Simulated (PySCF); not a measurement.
C5H11ClSi: excited-state calculation

- system: C5H11ClSi
- method: TDDFT revPBE/6-31++G**, vertical, gas phase, core orbitals frozen in the response (PySCF 2.14.0)

The geometry comes from this level: GFN2-xTB. It belongs to a series of runs on one base structure; here: revPBE/6-31++G**; 6 states; aux def2-qzvpp-jkfit; guess atom.

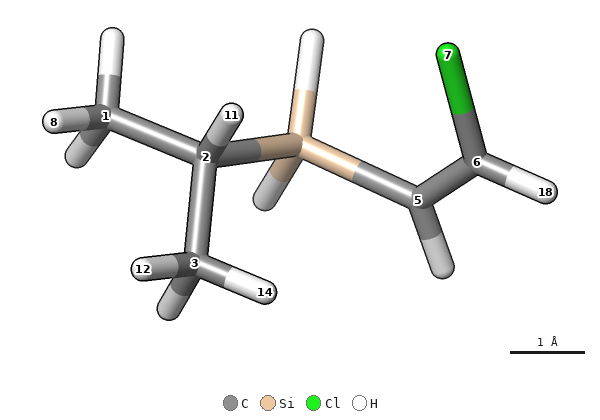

Fig. 1: The structure as given in the input (stick view, seen at a tilt; atoms are numbered from 1 in the order of the input).

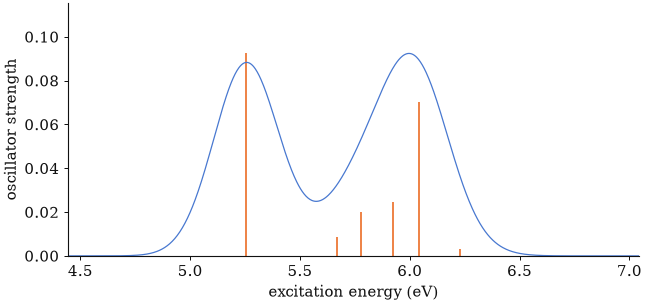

Fig. 2: Computed excitations as sticks (degenerate states added up, dark ones marked on the axis), with a Gaussian envelope of 0.35 eV full width at half maximum, scaled to the tallest. Of the 6 states the lowest lies at 5.26 eV (f = 0.092); the strongest line is at 5.26 eV, or 236 nm (f = 0.092).

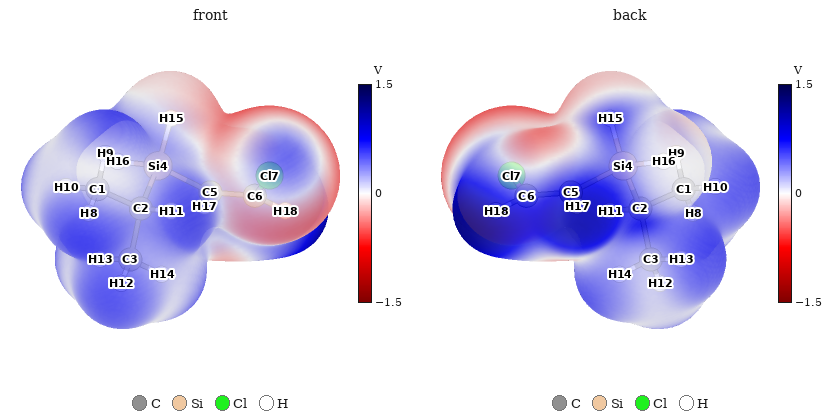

Fig. 3: The electrostatic potential painted on the density surface at 0.002 e/bohr³, seen at a tilt and from behind; red is negative and blue positive.

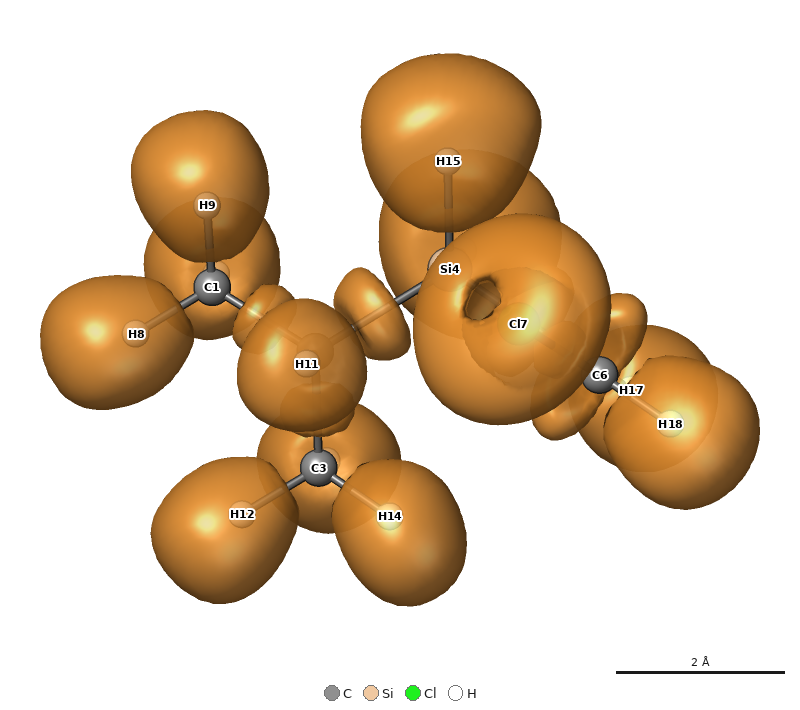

Fig. 4: Isosurface of the ELF at 0.8 (orange), seen at a tilt. Core shells and regions of very low density are left out. Values along some short contacts: C–C (1.32 Å): the ELF peaks at about 0.90 between the atoms; a double or triple bond. C–Cl (1.72 Å): the ELF peaks at about 0.90 between the atoms, which marks a shared electron pair.

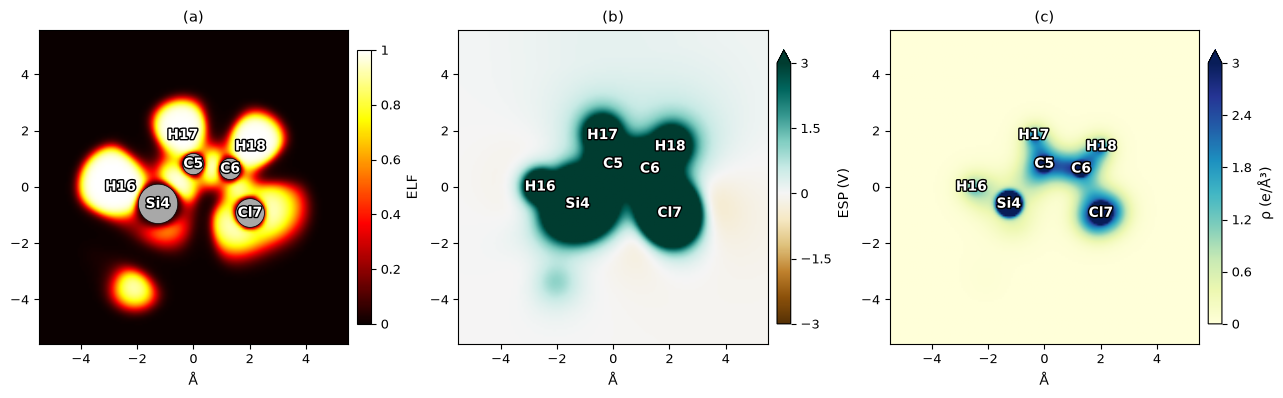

Fig. 5: (a) electron localisation function; (b) electrostatic potential; (c) electron density on the plane of atoms Si4, C5 and C6. Grey discs, where drawn, cover atomic cores. The section cuts through Si, C, Cl and H sites. C–C (1.32 Å): ρ at the midpoint is about 2.4 e/Å³; the ELF peaks at about 0.90 between the atoms (a double or triple bond). C–Cl (1.72 Å): ρ at the midpoint is about 1.5 e/Å³; the ELF peaks at about 0.90 between the atoms (a covalent bond). Si–H (1.47 Å): ρ is about 0.81 e/Å³ halfway; the ELF climbs to about 1 towards the hydrogen.

The input that produced these results follows, with the program's output.

**Input**
```
{"job": {"kind": "uv", "xc": "revPBE", "basis": "6-31++G**", "nstates": 6, "ntriplets": 0, "tda": false, "scf": {"aux": "def2-qzvpp-jkfit", "guess": "atom"}}, "charge": 0, "multiplicity": 1}
C     -1.733118     1.402106    -0.488961
C     -0.731476     0.496829     0.222828
C     -1.431740    -0.758805     0.739585
Si     0.733801     0.059338    -0.925930
C      1.911389    -1.106374    -0.020291
C      2.676701    -0.744042     0.993816
Cl     2.680395     0.866769     1.594890
H     -2.551979     1.669469     0.178372
H     -1.255331     2.318417    -0.828016
H     -2.155248     0.898047    -1.356045
H     -0.347963     1.043161     1.091003
H     -2.254375    -0.493267     1.403035
H     -1.840336    -1.338893    -0.085670
H     -0.738104    -1.390333     1.291308
H      1.444704     1.274752    -1.333076
H      0.248098    -0.662347    -2.109894
H      1.978491    -2.137765    -0.334546
H      3.357331    -1.390746     1.529277
```

The first line tells a small driver script what to run in PySCF; the rest is the geometry in Å.

Run as:
```bash
OMP_NUM_THREADS=1 python <driver script> task.json out
```

**What the program printed**
```
final grid: 138808 points
cycle   1  E = -945.5684044675  dE =  1.944e+00  |g| = 1.914e+00  |ddm| = 6.750e+00
cycle   2  E = -939.7901056270  dE =  5.778e+00  |g| = 4.162e+00  |ddm| = 1.307e+02
cycle   3  E = -946.4822607274  dE = -6.692e+00  |g| = 5.838e-01  |ddm| = 1.303e+02
cycle   4  E = -946.5084332343  dE = -2.617e-02  |g| = 5.495e-01  |ddm| = 5.417e+00
cycle   5  E = -946.5868589819  dE = -7.843e-02  |g| = 1.632e-01  |ddm| = 2.349e+00
cycle   6  E = -946.5924441763  dE = -5.585e-03  |g| = 7.337e-02  |ddm| = 5.696e-01
cycle   7  E = -946.5937654140  dE = -1.321e-03  |g| = 2.606e-02  |ddm| = 2.361e-01
cycle   8  E = -946.5939710563  dE = -2.056e-04  |g| = 5.826e-03  |ddm| = 1.587e-01
cycle   9  E = -946.5939804910  dE = -9.435e-06  |g| = 1.455e-03  |ddm| = 2.631e-02
cycle  10  E = -946.5939810065  dE = -5.155e-07  |g| = 3.917e-04  |ddm| = 4.293e-03
cycle  11  E = -946.5939810491  dE = -4.262e-08  |g| = 1.111e-04  |ddm| = 1.853e-03
cycle  12  E = -946.5939810528  dE = -3.644e-09  |g| = 1.466e-05  |ddm| = 5.339e-04
cycle  13  E = -946.5939810528  dE = -5.048e-11  |g| = 4.839e-06  |ddm| = 9.779e-05
converged SCF energy = -946.5939810528

Static polarisability (au): isotropic 99.944, principal 87.002 97.879 114.952

Singlet excitations
state   eV       nm        f      main configurations
  1   5.2561    235.9   0.09242   H->L 0.65, H-1->L 0.29
  2   5.6665    218.8   0.00857   H->L+1 0.86, H-1->L 0.12
  3   5.7787    214.6   0.01982   H->L+2 0.76, H-1->L 0.15
  4   5.9248    209.3   0.02441   H-2->L 0.57, H-1->L 0.15, H->L+2 0.13
  5   6.0422    205.2   0.07009   H-2->L 0.40, H-1->L 0.21, H->L 0.14
  6   6.2305    199.0   0.00298   H->L+3 0.92
```

**Key numbers**

```csv
quantity,value
outcome,converged
total energy,−946.593981 hartree
HOMO,−6.22 eV
LUMO,−1.55 eV
dipole moment,1.09 D
mean polarisability,99.94 a.u.
lowest excitation,5.26 eV
hardware,"1 CPU thread, shared host"
wall time,70 s
peak memory,0.73 GiB
```

**Notes**

Settings noted for this run: revPBE/6-31++G**; 6 states; aux def2-qzvpp-jkfit; guess atom.

Hardware used: one thread of Intel Xeon Platinum 8259CL. The machine was shared with other jobs.
